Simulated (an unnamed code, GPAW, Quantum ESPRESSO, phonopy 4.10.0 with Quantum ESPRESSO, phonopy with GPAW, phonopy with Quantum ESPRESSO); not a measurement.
## SrLiBr3 (Pm-3m): modes at Γ in several programs

Is this structure of SrLiBr3 (Pm-3m) stable at the zone centre, and do the programs agree?

Calculated with Quantum ESPRESSO 7.5; DFT LDA, scalar-relativistic, plane waves, JTH PAW pseudopotentials (first level).

The structure was built from a prototype and need not be the compound's stable phase.

## 1. The structure

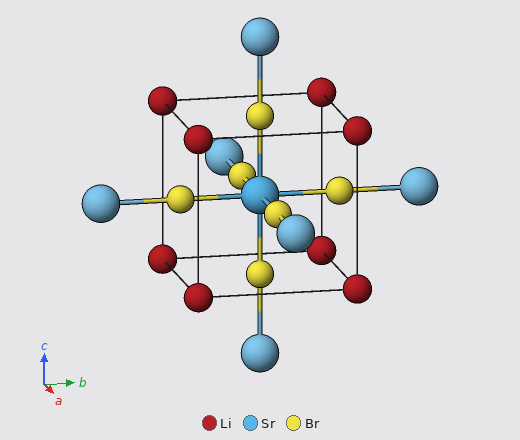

Start, viewed slightly off an axis; lithium red, strontium blue, bromine yellow. Some periodic images of atoms are drawn too.

As a file:

```cif
data_structure
_symmetry_space_group_name_H-M 'Pm-3m'
_symmetry_Int_Tables_number 221
_cell_length_a 6.1544
_cell_length_b 6.1544
_cell_length_c 6.1544
_cell_angle_alpha 90.000
_cell_angle_beta 90.000
_cell_angle_gamma 90.000
_cell_volume 233.11
loop_
_atom_site_label
_atom_site_type_symbol
_atom_site_symmetry_multiplicity
_atom_site_Wyckoff_symbol
_atom_site_fract_x
_atom_site_fract_y
_atom_site_fract_z
_atom_site_occupancy
Li1 Li 1 a 0.00000 0.00000 0.00000 1
Sr1 Sr 1 b 0.50000 0.50000 0.50000 1
Br1 Br 3 c 0.50000 0.50000 0.00000 1
```

## 2. A probe with smearing

A cheap run with smearing and empty bands tells whether the crystal has a gap, which sets the smearing width and the k meshes later on.

This step: DFT LDA, scalar-relativistic, plane waves, PAW; PAW set soft_1 (unnamed code).

The input, input.yaml:

```yaml
crystal:
  lattice:
    - [6.1544, 0.0, 0.0]
    - [0.0, 6.1544, 0.0]
    - [0.0, 0.0, 6.1544]
  atoms:
    - { symbol: Li, position: [0.0, 0.0, 0.0] }
    - { symbol: Sr, position: [0.5, 0.5, 0.5] }
    - { symbol: Br, position: [0.5, 0.5, 0.0] }
    - { symbol: Br, position: [0.5, 0.0, 0.5] }
    - { symbol: Br, position: [0.0, 0.5, 0.5] }
kpoints:
  mp_grid: { grid: [4, 4, 4] }
hamiltonian:
  xc: lda
  pseudopotentials: { kind: paw, paw: { folder: soft_1 }, xc_functional: pbe }
scf:
  occupations: { method: gaussian, width: 0.1 }
output:
  forces: true
  stress: true
  eigenvalues: true
```

Run with:

```
> dft run input.yaml --threads 4 --pin off --max-ram 9216MiB --backend cpu --events-out ev --progress --plain --runs-dir out
```

Numbers of over 12 decimals in the logs are rounded to 6 here.

The log of the run:

```text
Engine: dft, aarch64-unknown-linux-gnu
Pseudopotentials: kind: paw
Pseudopotential: Li, paw, valence charge 3, recommended cutoff 420 eV (normal), soft_1/Li.paw
Pseudopotential: Sr, paw, valence charge 10, recommended cutoff 420 eV (normal), soft_1/Sr.paw
Pseudopotential: Br, paw, valence charge 7, recommended cutoff 420 eV (normal), soft_1/Br.paw
Functional definition: SPW92
  exchange = slater_x
  correlation = pw_c
Crystal: 5 atoms, lattice volume = 233.108 Å³
Basis set: ecut = 420 eV, 4553 PW (Γ)
Bands: 22, of which v1, the nominal top of the filled ones, is band 17 counted from 1 (16 counted from 0)
Symmetry: 48 space group operations
Space group: Pm-3m (ITA 221), of the structure as read, at distance tolerance 6.2e-5 Å
k-points: 10 of 64
Non-local potential: Li, projectors of the file, l = 0: 3, l = 1: 2, l = 2: 1
Non-local potential: Sr, projectors of the file, l = 0: 3, l = 1: 2, l = 2: 2
[...]
Σ components = -11734.687470   (vs F -11734.687470, Δ=0.00e0)
--- Forces (eV/Å), atoms counted from 1 ---
  atom   1  Li    -0.00000000     0.00000000     0.00000000
  atom   2  Sr    -0.00000000     0.00000000    -0.00000000
  atom   3  Br     0.00000000    -0.00000000     0.00000000
  atom   4  Br     0.00000000    -0.00000000    -0.00000000
  atom   5  Br     0.00000000    -0.00000000    -0.00000000
  max |Σ_I F_I| component: 4.47e-30 eV/Å
--- Stress (GPa, compression-positive) ---
       -2.721282       0.000000       0.000000
        0.000000      -2.721282       0.000000
        0.000000       0.000000      -2.721282
  P = ⅓ Tr σ = -2.7213 GPa (-27.213 kbar)
--- Band table (eV; the first three rows and the last of 10) ---
  k-point 0: bands = [... 13 lower, -0.9799, -0.8683, -0.8683, -0.8683, 2.1810, 4.4971, 4.4971, 4.4971]
  k-point 1: bands = [... 13 lower, -1.0824, -1.0188, -0.8975, -0.8975, 2.6103, 4.5417, 4.6464, 4.8267]
  k-point 2: bands = [... 13 lower, -1.2386, -1.0566, -0.9008, -0.9008, 3.3533, 3.7615, 4.5890, 5.0621]
  k-point 9: bands = [... 13 lower, -1.8230, -0.5962, -0.5962, -0.5962, 3.0881, 5.4835, 5.4835, 5.4835]
[key lines of the parts left out:]
SCF converged after 9 iterations
Free energy (F): -11734.687470 eV
Fermi energy:    0.795983 eV
```

Wall time 1.2 s (4 threads of Arm Neoverse V1, shared host); peak memory 0.46 GiB; 4.2 s of CPU time.

Worked out from the results:

```
pressure          : -2.721 GPa
gap on the k-mesh : 2.777 eV
volume per atom   : 46.62 Å³
```

A gap of 2.8 eV opens on this mesh, so the crystal is taken as an insulator; the start stands at -2.7 GPa.

## 3. Relaxing the cell, Quantum ESPRESSO LDA

A level has its own equilibrium cell, which is sought here; levels that aren't relaxed below take the first one's cell. Plane waves with JTH PAW potentials: the basis doesn't move with the atoms and converges with the cutoff.

This step: DFT LDA, scalar-relativistic, plane waves, JTH PAW pseudopotentials (Quantum ESPRESSO 7.5).

The input, relax.py:

```python
import os
import numpy as np
from ase.io import read, write
from ase.calculators.espresso import Espresso, EspressoProfile
from ase.constraints import FixSymmetry
from ase.optimize import BFGS
from ase.filters import FrechetCellFilter

def calculator(label):
    return Espresso(profile=EspressoProfile(command='mpirun -n 4 pw.x -nk 4', pseudo_dir=os.path.abspath('pseudo')), directory=label,
                    pseudopotentials={'Li': 'Li.upf', 'Sr': 'Sr.upf', 'Br': 'Br.upf'}, kpts=(4, 4, 4),
                    input_data=dict(ecutwfc=68.0, ecutrho=340.0, occupations='smearing', smearing='gaussian', degauss=0.002, conv_thr=1e-10,
                                    mixing_beta=0.7, electron_maxstep=200, tprnfor=True, tstress=True, disk_io='none'))

atoms = read('POSCAR')
atoms.set_constraint(FixSymmetry(atoms, symprec=1e-3))
atoms.calc = calculator('relax')
opt = BFGS(FrechetCellFilter(atoms), trajectory='relax.traj')
if not opt.run(fmax=0.002, steps=80):
    raise RuntimeError('relaxation not converged')
print('cell', atoms.cell.cellpar().round(4), 'volume per atom', round(atoms.get_volume() / len(atoms), 4))
```

The input, POSCAR:

```
Li Sr Br
 1.0000000000000000
     6.1543999999999999    0.0000000000000000    0.0000000000000000
     0.0000000000000000    6.1543999999999999    0.0000000000000000
     0.0000000000000000    0.0000000000000000    6.1543999999999999
 Li  Sr  Br 
   1   1   3
Direct
  0.0000000000000000  0.0000000000000000  0.0000000000000000
  0.5000000000000000  0.5000000000000000  0.5000000000000000
  0.5000000000000000  0.5000000000000000  0.0000000000000000
  0.5000000000000000  0.0000000000000000  0.5000000000000000
  0.0000000000000000  0.5000000000000000  0.5000000000000000
```

Run with:

```
> python relax.py
```

The log of the run:

```text
[clock times left out]
Step          Energy          fmax
BFGS:    0   -11717.080264        0.795934
BFGS:    1   -11717.107048        0.775642
BFGS:    2   -11717.449746        0.342496
BFGS:    3   -11717.507295        0.118589
BFGS:    4   -11717.513805        0.011351
BFGS:    5   -11717.513863        0.000351
cell [ 5.7586  5.7586  5.7586 90.     90.     90.    ] volume per atom 38.1921
```

Step by step:

| step | energy less that of the first step (eV) | volume (Å³) |
| --- | --- | --- |
| 1 | 0.0000 | 233.11 |
| 2 | -0.0268 | 231.52 |
| 3 | -0.3695 | 205.34 |
| 4 | -0.4270 | 186.75 |
| 5 | -0.4335 | 191.37 |
| 6 | -0.4336 | 190.96 |

| conventional cell, symmetrised | before | after | change |
| --- | --- | --- | --- |
| a (Å) | 6.154 | 5.759 | -6.4 % |
| b (Å) | 6.154 | 5.759 | -6.4 % |
| c (Å) | 6.154 | 5.759 | -6.4 % |
| volume (Å³/atom) | 46.62 | 38.19 | -18.1 % |

Final coordinates:

```
CELL_PARAMETERS angstrom
5.75857 0.00000 0.00000
0.00000 5.75857 0.00000
0.00000 0.00000 5.75857
ATOMIC_POSITIONS crystal
Li 0.00000 0.00000 0.00000
Sr 0.50000 0.50000 0.50000
Br 0.50000 0.50000 0.00000
Br 0.50000 0.00000 0.50000
Br 0.00000 0.50000 0.50000
```

Numbers from this step:

* volume per atom: 38.19 Å³

The cutoff is raised for this step, since the stress converges more slowly than the forces and a low one would shrink the cell.

## 4. Displaced cells, Quantum ESPRESSO LDA (own cell)

At the zone centre all cells move alike, so single atoms of the unit cell are moved, by 0.02 Å along the few directions that symmetry leaves unlike.

The input, forces.py:

```python
import os
import numpy as np
from ase.io import read, write
from ase.calculators.espresso import Espresso, EspressoProfile
from glob import glob

def calculator(label):
    return Espresso(profile=EspressoProfile(command='mpirun -n 4 pw.x -nk 4', pseudo_dir=os.path.abspath('pseudo')), directory=label,
                    pseudopotentials={'Li': 'Li.upf', 'Sr': 'Sr.upf', 'Br': 'Br.upf'}, kpts=(4, 4, 4),
                    input_data=dict(ecutwfc=50.0, ecutrho=250.0, occupations='smearing', smearing='gaussian', degauss=0.002, conv_thr=1e-10,
                                    mixing_beta=0.7, electron_maxstep=200, tprnfor=True, tstress=False, disk_io='none'))

forces = []
for name in sorted(glob('POSCAR-*')):
    atoms = read(name, format='vasp')
    atoms.calc = calculator(name.replace('POSCAR', 'disp'))
    forces.append(atoms.get_forces())
    print(name, 'energy', round(atoms.get_potential_energy(), 6), 'eV  largest force', round(float(abs(forces[-1]).max()), 5), 'eV/A', flush=True)
np.save('forces.npy', np.array(forces))
```

The input, POSCAR:

```
Li Sr Br
 1.0000000000000000
     5.7585669999999967    0.0000000000000000    0.0000000000000000
     0.0000000000000000    5.7585669999999967    0.0000000000000000
     0.0000000000000000    0.0000000000000000    5.7585669999999967
 Li  Sr  Br 
   1   1   3
Direct
  0.0000000000000000  0.0000000000000000  0.0000000000000000
  0.5000000000000000  0.5000000000000000  0.5000000000000000
  0.5000000000000000  0.5000000000000000  0.0000000000000000
  0.5000000000000000  0.0000000000000000  0.5000000000000000
  0.0000000000000000  0.5000000000000000  0.5000000000000000
```

The input, displace.py:

```python
import phonopy
from phonopy.interface.calculator import read_crystal_structure, write_supercells_with_displacements

cell, info = read_crystal_structure('POSCAR', interface_mode='vasp')
ph = phonopy.Phonopy(cell, supercell_matrix=[1, 1, 1], primitive_matrix='P')
ph.generate_displacements(distance=0.02)
write_supercells_with_displacements('vasp', ph.supercell, ph.supercells_with_displacements)
ph.save('phonopy_disp.yaml')
print(len(ph.supercells_with_displacements), 'displaced supercells of', len(ph.supercell), 'atoms')
```

Run with:

```
> python displace.py
> python forces.py
```

The log of the run:

```text
POSCAR-001 energy -11717.509143 eV  largest force 0.01256 eV/A
POSCAR-002 energy -11717.507881 eV  largest force 0.11939 eV/A
POSCAR-003 energy -11717.50834 eV  largest force 0.09936 eV/A
```

The largest force components lie between 0.013 and 0.12 eV/Å. The forces are taken at 50 Ry, well under the cutoff of the relaxation, so they carry a larger basis error.

## 5. Force constants by phonopy, Quantum ESPRESSO LDA (own cell)

Forces over shifts give the constants, symmetry fills in the rest, and the drift of the forces is removed so that the acoustic modes vanish at Γ.

The input, phonons.py:

```python
import numpy as np
import phonopy

ph = phonopy.load('phonopy_disp.yaml', produce_fc=False, is_nac=False)
f = np.load('forces.npy')
ph.forces = f - f.mean(axis=1, keepdims=True)
ph.produce_force_constants()
ph.symmetrize_force_constants()
ph.run_qpoints([[0, 0, 0]])
print('THz', np.round(ph.qpoints.frequencies[0], 3))
ph.set_irreps([0, 0, 0], degeneracy_tolerance=0.05)
ph.show_irreps()
```

Run with:

```
> python phonons.py
```

The log of the run:

```text
THz [-4.86  -4.86  -4.86  -1.095 -1.095 -1.095 -0.    -0.     0.     1.466
  1.466  1.466  6.038  6.038  6.038]

-------------------------------
  Irreducible representations
-------------------------------
q-point: [0. 0. 0.]
Point group: m-3m
Point group at q-point: m-3m

Original rotation matrices:

     1         2         3         4         5         6
 --------  --------  --------  --------  --------  --------
  1  0  0  -1  0  0   0 -1  0   0  1  0  -1  0  0   1  0  0
  0  1  0   0 -1  0   1  0  0  -1  0  0   0 -1  0   0  1  0
  0  0  1   0  0 -1   0  0  1   0  0 -1   0  0  1   0  0 -1

     7         8         9        10        11        12
 --------  --------  --------  --------  --------  --------
  0  1  0   0 -1  0   1  0  0  -1  0  0   0 -1  0   0  1  0
 -1  0  0   1  0  0   0 -1  0   0  1  0  -1  0  0   1  0  0
  0  0  1   0  0 -1   0  0 -1   0  0  1   0  0 -1   0  0  1

    13        14        15        16        17        18
 --------  --------  --------  --------  --------  --------
 -1  0  0   1  0  0   0  1  0   0 -1  0   0  0  1   0  0 -1
  0  1  0   0 -1  0   1  0  0  -1  0  0   1  0  0  -1  0  0
  0  0 -1   0  0  1   0  0 -1   0  0  1   0  1  0   0 -1  0

    19        20        21        22        23        24
 --------  --------  --------  --------  --------  --------
  0  0  1   0  0 -1   0  0  1   0  0 -1   0  0  1   0  0 -1
  0 -1  0   0  1  0  -1  0  0   1  0  0   0  1  0   0 -1  0
  1  0  0  -1  0  0   0 -1  0   0  1  0  -1  0  0   1  0  0

    25        26        27        28        29        30
 --------  --------  --------  --------  --------  --------
  0  0 -1   0  0  1   0  0 -1   0  0  1   0  0 -1   0  0  1
  1  0  0  -1  0  0   0 -1  0   0  1  0  -1  0  0   1  0  0
  0 -1  0   0  1  0  -1  0  0   1  0  0   0  1  0   0 -1  0

    31        32        33        34        35        36
 --------  --------  --------  --------  --------  --------
  0  0 -1   0  0  1   0  1  0   0 -1  0   1  0  0  -1  0  0
[...]
37        38        39        40        41        42
 --------  --------  --------  --------  --------  --------
[...]
43        44        45        46        47        48
 --------  --------  --------  --------  --------  --------
[...]
Transformation matrix:

 1.000  0.000  0.000
 0.000  1.000  0.000
 0.000  0.000  1.000

Rotation matrices after transformation matrix:

     E         i        C4        S4       C4^2       sgh
 --------  --------  --------  --------  --------  --------
[...]
C4        S4       C4^2       sgh       C2        sgd
 --------  --------  --------  --------  --------  --------
[...]
C4^2       sgh       C2        sgd       C3        S6
 --------  --------  --------  --------  --------  --------
[...]
C2        sgd       C3        S6        C4        S4
 --------  --------  --------  --------  --------  --------
[...]
C3        S6        C2        sgd       C3        S6
 --------  --------  --------  --------  --------  --------
[...]
C4        S4        C3        S6        C4        S4
 --------  --------  --------  --------  --------  --------
[...]
0  1  0   0 -1  0   0  0  1   0  0 -1   0  0  1   0  0 -1
  1  0  0  -1  0  0   1  0  0  -1  0  0   0 -1  0   0  1  0

    C3        S6        C2        sgd       C3        S6
 --------  --------  --------  --------  --------  --------
  0 -1  0   0  1  0  -1  0  0   1  0  0   0 -1  0   0  1  0
  0  0  1   0  0 -1   0  0  1   0  0 -1   0  0 -1   0  0  1
 -1  0  0   1  0  0   0  1  0   0 -1  0   1  0  0  -1  0  0

    C2        sgd       C3        S6        C4        S4
 --------  --------  --------  --------  --------  --------
 -1  0  0   1  0  0   0  1  0   0 -1  0   1  0  0  -1  0  0
  0  0 -1   0  0  1   0  0 -1   0  0  1   0  0 -1   0  0  1
  0 -1  0   0  1  0  -1  0  0   1  0  0   0  1  0   0 -1  0

Character table:

  1 (  -4.860): T1u
    ( 3,   0.0) ( 3, 180.0) ( 1,   0.0) ( 1, 180.0) ( 1, 180.0) ( 1,   0.0)
    ( 1,   0.0) ( 1, 180.0) ( 1, 180.0) ( 1,   0.0) ( 1, 180.0) ( 1,   0.0)
    ( 1, 180.0) ( 1,   0.0) ( 1, 180.0) ( 1,   0.0) ( 0,   0.0) ( 0,   0.0)
    ( 1, 180.0) ( 1,   0.0) ( 0,   0.0) ( 0,   0.0) ( 1,   0.0) ( 1, 180.0)
    ( 0,   0.0) ( 0,   0.0) ( 1, 180.0) ( 1,   0.0) ( 0,   0.0) ( 0,   0.0)
    ( 1,   0.0) ( 1, 180.0) ( 0,   0.0) ( 0,   0.0) ( 1,   0.0) ( 1, 180.0)
    ( 0,   0.0) ( 0,   0.0) ( 1, 180.0) ( 1,   0.0) ( 0,   0.0) ( 0,   0.0)
    ( 1, 180.0) ( 1,   0.0) ( 0,   0.0) ( 0,   0.0) ( 1,   0.0) ( 1, 180.0)

  4 (  -1.095): T2u
    ( 3,   0.0) ( 3, 180.0) ( 1, 180.0) ( 1,   0.0) ( 1, 180.0) ( 1,   0.0)
    ( 1, 180.0) ( 1,   0.0) ( 1, 180.0) ( 1,   0.0) ( 1,   0.0) ( 1, 180.0)
    ( 1, 180.0) ( 1,   0.0) ( 1,   0.0) ( 1, 180.0) ( 0,   0.0) ( 0,   0.0)
    ( 1,   0.0) ( 1, 180.0) ( 0,   0.0) ( 0,   0.0) ( 1, 180.0) ( 1,   0.0)
    ( 0,   0.0) ( 0,   0.0) ( 1,   0.0) ( 1, 180.0) ( 0,   0.0) ( 0,   0.0)
    ( 1, 180.0) ( 1,   0.0) ( 0,   0.0) ( 0,   0.0) ( 1, 180.0) ( 1,   0.0)
    ( 0,   0.0) ( 0,   0.0) ( 1,   0.0) ( 1, 180.0) ( 0,   0.0) ( 0,   0.0)
    ( 1,   0.0) ( 1, 180.0) ( 0,   0.0) ( 0,   0.0) ( 1, 180.0) ( 1,   0.0)

  7 (  -0.000): T1u
[...]
10 (   1.466): T1u
[...]
13 (   6.038): T1u
    ( 3,   0.0) ( 3, 180.0) ( 1,   0.0) ( 1, 180.0) ( 1, 180.0) ( 1,   0.0)
    ( 1,   0.0) ( 1, 180.0) ( 1, 180.0) ( 1,   0.0) ( 1, 180.0) ( 1,   0.0)
    ( 1, 180.0) ( 1,   0.0) ( 1, 180.0) ( 1,   0.0) ( 0,   0.0) ( 0,   0.0)
    ( 1, 180.0) ( 1,   0.0) ( 0,   0.0) ( 0,   0.0) ( 1,   0.0) ( 1, 180.0)
    ( 0,   0.0) ( 0,   0.0) ( 1, 180.0) ( 1,   0.0) ( 0,   0.0) ( 0,   0.0)
    ( 1,   0.0) ( 1, 180.0) ( 0,   0.0) ( 0,   0.0) ( 1,   0.0) ( 1, 180.0)
    ( 0,   0.0) ( 0,   0.0) ( 1, 180.0) ( 1,   0.0) ( 0,   0.0) ( 0,   0.0)
    ( 1, 180.0) ( 1,   0.0) ( 0,   0.0) ( 0,   0.0) ( 1,   0.0) ( 1, 180.0)
```

Numbers from this step:

- highest optical zone-centre mode (no LO-TO term): 201.4 cm⁻¹
- lowest optical zone-centre mode: -162.1 cm⁻¹

No LO-TO term; unit eigenvectors of the mass-weighted matrix. The modes at Γ (shares of kinetic energy by element, %) (negative means imaginary):

| mode | frequency (cm⁻¹) | symmetry | Li % | Sr % | Br % |
| --- | --- | --- | --- | --- | --- |
| 1 | -162.1 | T1u | 94 | 0 | 6 |
| 2 | -162.1 | T1u | 94 | 0 | 6 |
| 3 | -162.1 | T1u | 94 | 0 | 6 |
| 4 | -36.5 | T2u | 0 | 0 | 100 |
| 5 | -36.5 | T2u | 0 | 0 | 100 |
| 6 | -36.5 | T2u | 0 | 0 | 100 |
| 7 | 0.0 | T1u | 2 | 26 | 72 |
| 8 | 0.0 | T1u | 2 | 26 | 72 |
| 9 | 0.0 | T1u | 2 | 26 | 72 |
| 10 | 48.9 | T1u | 4 | 32 | 64 |
| 11 | 48.9 | T1u | 4 | 32 | 64 |
| 12 | 48.9 | T1u | 4 | 32 | 64 |
| 13 | 201.4 | T1u | 0 | 42 | 58 |
| 14 | 201.4 | T1u | 0 | 42 | 58 |
| 15 | 201.4 | T1u | 0 | 42 | 58 |

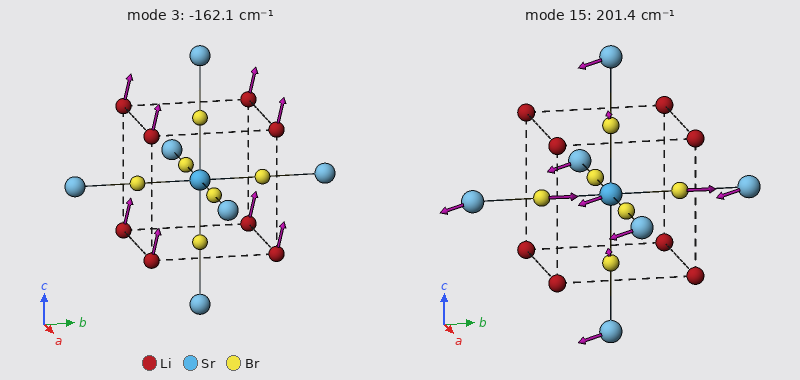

Displacement patterns of modes 3 and 15 at Γ; arrows are exaggerated. Some periodic images of atoms are drawn too.

The lowest optical mode at Γ is imaginary, 162i cm⁻¹.

## 6. Displaced cells, GPAW LDA

Plane waves don't move with the atoms and converge with the cutoff; the PAW setups add fixed atomic parts.

This step: DFT LDA, scalar-relativistic, plane waves, GPAW PAW setups (GPAW 26.7.0).

The input, forces.py:

```python
import os
import numpy as np
from ase.io import read, write
from gpaw import GPAW, PW, FermiDirac
from glob import glob
from ase.parallel import parprint, world

def calculator(label):
    return GPAW(mode=PW(650), xc='LDA', kpts={'size': (4, 4, 4), 'gamma': True}, occupations=FermiDirac(0.01),
                convergence={'forces': 1e-4, 'density': 1e-7}, maxiter=200, txt=label + '.txt')

forces = []
for name in sorted(glob('POSCAR-*')):
    atoms = read(name, format='vasp')
    atoms.calc = calculator(name.replace('POSCAR', 'disp'))
    forces.append(atoms.get_forces())
    parprint(name, 'energy', round(atoms.get_potential_energy(), 6), 'eV  largest force', round(float(abs(forces[-1]).max()), 5), 'eV/A', flush=True)
if world.rank == 0:
    np.save('forces.npy', np.array(forces))
```

POSCAR is that of step 4.

displace.py is that of step 4.

Run with:

```
> python displace.py
> mpirun -n 4 gpaw python forces.py
```

The log of the run:

```text
POSCAR-001 energy -17.919408 eV  largest force 0.01255 eV/A
POSCAR-002 energy -17.918105 eV  largest force 0.1239 eV/A
POSCAR-003 energy -17.918584 eV  largest force 0.10257 eV/A
```

Numbers from this step:

- net force left over, by displaced cell: 0, 0, 0 eV/Å

The largest force components lie between 0.013 and 0.12 eV/Å.

[end of part 1 of 2]

[Host names and launcher messages were left out of these logs when they were recorded.]

[Logs are printed without paths, hosts, clocks, repeated set-up lines and the standing remarks that a program may print on its own settings, such as how far it seeks lower states.]

[Hosts, paths, dates, database ids (printed as entryN), source tags and the programs' standing remarks are cut or masked in the printed files.]
